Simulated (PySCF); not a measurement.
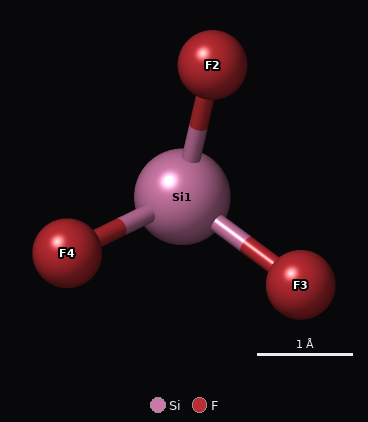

**Figure 1.** The structure as given in the input (ball-and-stick view, seen at a tilt; atoms are numbered from 1 in the order of the input).

# Run report: SiF$_{3}$ (charge −1), frequency calculation

SiF$_{3}$, charge −1, computed with HF/Sapporo-DZP, RHF (PySCF 2.14.0).

The geometry was optimised with HF/Sapporo-DZP symmetrised. Figures and captions count atoms from 1; the log counts them from 0 in places.

### What the program printed
```
PySCF version 2.14.0

[INPUT] num. atoms = 4
[INPUT] num. electrons = 42
[INPUT] charge = -1
[INPUT] spin (= nelec alpha-beta = 2S) = 0
[INPUT] symmetry False subgroup None
[INPUT] Mole.unit = angstrom
[INPUT] Symbol           X                Y                Z      unit          X                Y                Z       unit  Magmom
[INPUT]  1 Si     0.018075000000   0.001145000000   0.578075000000 AA    0.034156799702   0.002163736413   1.092403429458 Bohr   0.0
[INPUT]  2 F      1.436179000000  -0.060195000000  -0.329921000000 AA    2.713984975852  -0.113752064068  -0.623460332743 Bohr   0.0
[INPUT]  3 F     -0.679909000000   1.281338000000  -0.266417000000 AA   -1.284841799627   2.421377892998  -0.503455164928 Bohr   0.0
[INPUT]  4 F     -0.782988000000  -1.222835000000  -0.258236000000 AA   -1.479632878821  -2.310823245533  -0.487995315503 Bohr   0.0

nuclear repulsion = 170.017805300232
number of shells = 26
number of NR pGTOs = 147
number of NR cGTOs = 60
basis = sapporo-dzp
ecp = {}
ETB for F: l = 0, exps = 0.7418974 * 2^n , n = 0..14
ETB for F: l = 1, exps = 0.7173747133940811 * 2^n , n = 0..10
ETB for F: l = 2, exps = 0.6936626 * 2^n , n = 0..8
ETB for F: l = 3, exps = 1.127311626373116 * 2^n , n = 0..4
ETB for F: l = 4, exps = 1.83206 * 2^n , n = 0..2
ETB for Si: l = 0, exps = 0.1686664 * 2^n , n = 0..17
ETB for Si: l = 1, exps = 0.142119918611854 * 2^n , n = 0..14
ETB for Si: l = 2, exps = 0.1197516 * 2^n , n = 0..12
ETB for Si: l = 3, exps = 0.19404940636446175 * 2^n , n = 0..8
ETB for Si: l = 4, exps = 0.314444 * 2^n , n = 0..4

******** <class 'pyscf.df.df_jk.DFRHF'> ********
method = DFRHF
initial guess = minao
damping factor = 0
level_shift factor = 0
DIIS = <class 'pyscf.scf.diis.CDIIS'>
diis_start_cycle = 1
diis_space = 8
diis_damp = 0
SCF conv_tol = 1e-09
SCF conv_tol_grad = None
SCF max_cycles = 50
direct_scf = False
Set gradient conv threshold to 3.16228e-05
Initial guess from minao.
******** <class 'pyscf.df.df.DF'> ********
auxbasis = {'F': [[0, [np.float64(12155.2470016), 1]], [0, [np.float64(6077.6235008), 1]], [0, [np.float64(3038.8117504), 1]], [0, [np.float64(1519.4058752), 1]], [0, [np.float64(759.7029376), 1]], [0, [np.float64(379.8514688), 1]], [0, [np.float64(189.9257344), 1]], [0, [np.float64(94.9628672), 1]], [0, [np.float64(47.4814336), 1]], [0, [np.float64(23.7407168), 1]], [0, [np.float64(11.8703584), 1]], [0, [np.float64(5.9351792), 1]], [0, [np.float64(2.9675896), 1]], [0, [np.float64(1.4837948), 1]], [0, [np.float64(0.7418974), 1]], [1, [np.float64(734.591706515539), 1]], [1, [np.float64(367.2958532577695), 1]], [1, [np.float64(183.64792662888476), 1]], [1, [np.float64(91.82396331444238), 1]], [1, [np.float64(45.91198165722119), 1]], [1, [np.float64(22.955990828610595), 1]], [1, [np.float64(11.477995414305298), 1]], [1, [np.float64(5.738997707152649), 1]], [1, [np.float64(2.8694988535763244), 1]], [1, [np.float64(1.4347494267881622), 1]], [1, [np.float64(0.7173747133940811), 1]], [2, [np.float64(177.5776256), 1]], [2, [np.float64(88.7888128), 1]], [2, [np.float64(44.3944064), 1]], [2, [np.float64(22.1972032), 1]], [2, [np.float64(11.0986016), 1]], [2, [np.float64(5.5493008), 1]], [2, [np.float64(2.7746504), 1]], [2, [np.float64(1.3873252), 1]], [2, [np.float64(0.6936626), 1]], [3, [np.float64(18.036986021969856), 1]], [3, [np.float64(9.018493010984928), 1]], [3, [np.float64(4.509246505492464), 1]], [3, [np.float64(2.254623252746232), 1]], [3, [np.float64(1.127311626373116), 1]], [4, [np.float64(7.32824), 1]], [4, [np.float64(3.66412), 1]], [4, [np.float64(1.83206), 1]]], 'Si': [[0, [np.float64(22107.4423808), 1]], [0, [np.float64(11053.7211904), 1]], [0, [np.float64(5526.8605952), 1]], [0, [np.float64(2763.4302976), 1]], [0, [np.float64(1381.7151488), 1]], [0, [np.float64(690.8575744), 1]], [0, [np.float64(345.4287872), 1]], [0, [np.float64(172.7143936), 1]], [0, [np.float64(86.3571968), 1]], [0, [np.float64(43.1785984), 1]], [0, [np.float64(21.5892992), 1]], [0, [np.float64(10.7946496), 1]], [0, [np.float64(5.3973248), 1]], [0, [np.float64(2.6986624), 1]], [0, [np.float64(1.3493312), 1]], [0, [np.float64(0.6746656), 1]], [0, [np.float64(0.3373328), 1]], [0, [np.float64(0.1686664), 1]], [1, [np.float64(2328.492746536616), 1]], [1, [np.float64(1164.246373268308), 1]], [1, [np.float64(582.123186634154), 1]], [1, [np.float64(291.061593317077), 1]], [1, [np.float64(145.5307966585385), 1]], [1, [np.float64(72.76539832926925), 1]], [1, [np.float64(36.38269916463462), 1]], [1, [np.float64(18.19134958231731), 1]], [1, [np.float64(9.095674791158656), 1]], [1, [np.float64(4.547837395579328), 1]], [1, [np.float64(2.273918697789664), 1]], [1, [np.float64(1.136959348894832), 1]], [1, [np.float64(0.568479674447416), 1]], [1, [np.float64(0.284239837223708), 1]], [1, [np.float64(0.142119918611854), 1]], [2, [np.float64(490.5025536), 1]], [2, [np.float64(245.2512768), 1]], [2, [np.float64(122.6256384), 1]], [2, [np.float64(61.3128192), 1]], [2, [np.float64(30.6564096), 1]], [2, [np.float64(15.3282048), 1]], [2, [np.float64(7.6641024), 1]], [2, [np.float64(3.8320512), 1]], [2, [np.float64(1.9160256), 1]], [2, [np.float64(0.9580128), 1]], [2, [np.float64(0.4790064), 1]], [2, [np.float64(0.2395032), 1]], [2, [np.float64(0.1197516), 1]], [3, [np.float64(49.67664802930221), 1]], [3, [np.float64(24.838324014651104), 1]], [3, [np.float64(12.419162007325552), 1]], [3, [np.float64(6.209581003662776), 1]], [3, [np.float64(3.104790501831388), 1]], [3, [np.float64(1.552395250915694), 1]], [3, [np.float64(0.776197625457847), 1]], [3, [np.float64(0.3880988127289235), 1]], [3, [np.float64(0.19404940636446175), 1]], [4, [np.float64(5.031104), 1]], [4, [np.float64(2.515552), 1]], [4, [np.float64(1.257776), 1]], [4, [np.float64(0.628888), 1]], [4, [np.float64(0.314444), 1]]]}
init E= -587.126088727898
  HOMO = -0.243760568742006  LUMO = 0.0805160900647442  gap/eV = 8.82402
cycle= 1 E= -587.289329715713  delta_E= -0.163  |g|= 0.792  |ddm|= 1.95
  HOMO = -0.113607526598368  LUMO = 0.329973584446437  gap/eV = 12.07046
cycle= 2 E= -587.365533280711  delta_E= -0.0762  |g|= 0.508  |ddm|= 0.81
  HOMO = -0.113898415068461  LUMO = 0.331721764690199  gap/eV = 12.12594
cycle= 3 E= -587.405647023935  delta_E= -0.0401  |g|= 0.0326  |ddm|= 0.273
  HOMO = -0.112623934994923  LUMO = 0.333039427715716  gap/eV = 12.12712
cycle= 4 E= -587.40654274452  delta_E= -0.000896  |g|= 0.00818  |ddm|= 0.101
  HOMO = -0.112880370727914  LUMO = 0.332417919813686  gap/eV = 12.11718
cycle= 5 E= -587.406597432594  delta_E= -5.47e-05  |g|= 0.00206  |ddm|= 0.0262
  HOMO = -0.112490515718724  LUMO = 0.332484515870591  gap/eV = 12.10839
cycle= 6 E= -587.406600746577  delta_E= -3.31e-06  |g|= 0.000388  |ddm|= 0.00604
  HOMO = -0.112496622825553  LUMO = 0.332483990452736  gap/eV = 12.10854
cycle= 7 E= -587.406600835545  delta_E= -8.9e-08  |g|= 6.2e-05  |ddm|= 0.000793
  HOMO = -0.112485100384655  LUMO = 0.332482433297932  gap/eV = 12.10818
cycle= 8 E= -587.406600837433  delta_E= -1.89e-09  |g|= 9.57e-06  |ddm|= 0.000134
  HOMO = -0.112485636063108  LUMO = 0.332482251245323  gap/eV = 12.10819
cycle= 9 E= -587.406600837481  delta_E= -4.77e-11  |g|= 2.28e-06  |ddm|= 2.13e-05
  HOMO = -0.112485600413351  LUMO = 0.332482233068013  gap/eV = 12.10819
Extra cycle  E= -587.406600837484  delta_E= -2.96e-12  |g|= 8.64e-07  |ddm|= 4.47e-06
converged SCF energy = -587.406600837484
total energy: -587.40660084 hartree
Mode                                 0                   1                   2
Irrep
Freq [cm^-1]                      290.1307            290.1310            424.0683
Reduced mass [au]                  19.6373             19.6373             20.5039
Force const [Dyne/A]                0.9739              0.9739              2.1725
Char temp [K]                     417.4334            417.4339            610.1399
Normal mode                   x     y     z       x     y     z       x     y     z
       0  Si                -0.02 -0.06  0.00   -0.06  0.02  0.00   -0.00 -0.00 -0.09
       1   F                -0.01  0.15 -0.01   -0.09 -0.03 -0.03    0.11 -0.00  0.04
       2   F                 0.12 -0.01 -0.03    0.07  0.10  0.02   -0.05  0.10  0.05
       3   F                -0.08 -0.05  0.04    0.11 -0.10  0.01   -0.06 -0.09  0.05
Mode                                 3                   4                   5
Irrep
Freq [cm^-1]                      753.3169            753.3196            784.5750
Reduced mass [au]                  22.1675             22.1675             22.1766
Force const [Dyne/A]                7.4118              7.4118              8.0429
Char temp [K]                    1083.8553           1083.8592           1128.8288
Normal mode                   x     y     z       x     y     z       x     y     z
       0  Si                 0.03  0.12 -0.00   -0.12  0.03  0.00    0.00  0.00  0.13
       1   F                -0.02 -0.00  0.01    0.11 -0.01 -0.08    0.08 -0.00 -0.06
       2   F                 0.04 -0.08  0.05    0.04 -0.07  0.05   -0.04  0.07 -0.06
       3   F                -0.06 -0.10 -0.07    0.03  0.03  0.02   -0.04 -0.07 -0.06
temperature 350.0000 [K]
pressure 101325.00 [Pa]
Rotational constants [GHz] 6.85783 6.85783 4.23479
Symmetry number 3
Zero-point energy (ZPE) 0.00751 [Eh]   19711.716 [J/mol]
                           tot       elec      trans        rot        vib
Entropy [J/mol/K]       288.493      0.000    167.498     97.019     23.977
Cv [J/mol/K]             57.862      0.000     12.472     12.472     32.918
Cp [J/mol/K]             66.176      0.000     20.786     12.472     32.918
Internal energy [J/mol]                      4365.091   4365.091  25052.542
Internal energy [Eh]   -587.39373  -587.40660
Enthalpy [J/mol]                             7275.152   4365.091  25052.542
Enthalpy [Eh]          -587.39263
Gibbs free energy [J/mol]                  -51349.053 -29591.425  16660.553
Gibbs free energy [Eh] -587.43108
```

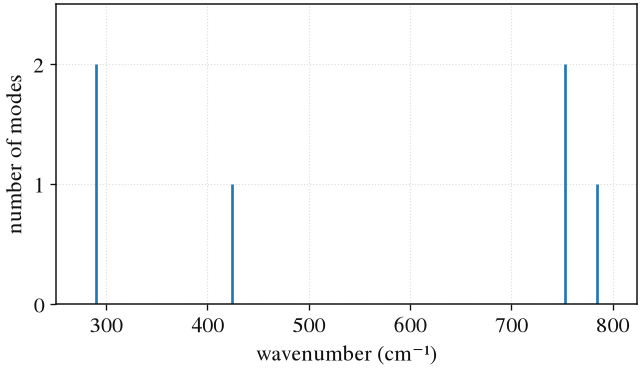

**Figure 2.** Harmonic vibrational wavenumbers from the force constants; neighbouring modes closer than 3 cm⁻¹ are counted in one stick. 6 modes from 290 to 785 cm⁻¹, none imaginary.

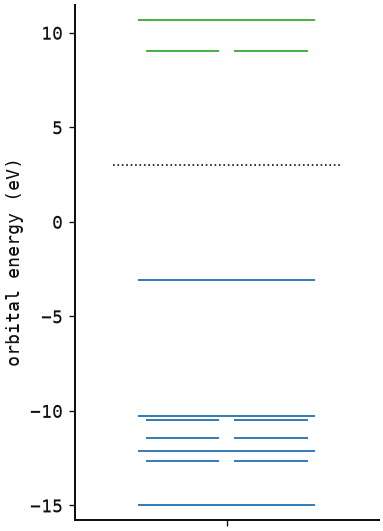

**Figure 3.** Orbital energies near the frontier; the dotted line parts filled from empty levels, and levels within 0.02 eV of each other stand side by side. Highest filled −3.06 eV, lowest empty 9.05 eV, 12.11 eV apart.

This output came from the following input.

### Input file (job.py)
```python
from pyscf import gto, scf, symm
from pyscf import df
from pyscf.hessian import thermo

mol = gto.M(
    atom=[
    ('Si', (0.018075, 0.001145, 0.578075)),
    ('F', (1.436179, -0.060195, -0.329921)),
    ('F', (-0.679909, 1.281338, -0.266417)),
    ('F', (-0.782988, -1.222835, -0.258236)),
],
    basis='sapporo-dzp',
    verbose=4,
    max_memory=1860,
    charge=-1,
    spin=0,
)

mf = scf.RHF(mol)
mf = mf.density_fit(auxbasis=df.aug_etb(mol, beta=2.0))
mf.kernel()

e_tot = mf.e_tot
print(f'total energy: {e_tot:.8f} hartree')
hess = mf.Hessian().kernel()
modes = thermo.harmonic_analysis(mol, hess)
thermo.dump_normal_mode(mol, modes)
symm.geom.TOLERANCE = 1e-3  # for the symmetry number
th = thermo.thermo(mf, modes['freq_au'], 350, 101325)
thermo.dump_thermo(mol, th)
```

Command:
```bash
OMP_NUM_THREADS=1 python job.py
```

### Key numbers

| quantity | value |
| --- | --- |
| outcome | converged |
| total energy | −587.406601 hartree |
| basis functions | 60 |
| HOMO | −3.06 eV |
| LUMO | 9.05 eV |
| zero-point energy | 0.007508 hartree |
| wavenumbers, lowest and highest | 290 and 785 cm⁻¹ |
| hardware | 1 thread of Arm Neoverse V2, 24 GiB of memory available, shared host |
| wall time | 20 s |
| peak memory | 0.47 GiB |
